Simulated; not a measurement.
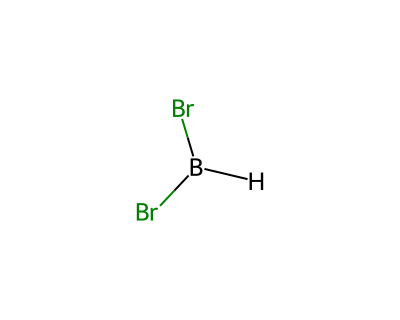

The picture comes from a calculation with the program.

2D structure.

Q: Give its SMILES.

A: BrBBr

Q: Give the formula, hydrogens included.

A: BBr2H.

Run time: the run behind this (4 atoms in its input) took 2.7 s on 4 threads of Arm Neoverse V1. The host was shared, so the time is rough. The program was a development build.
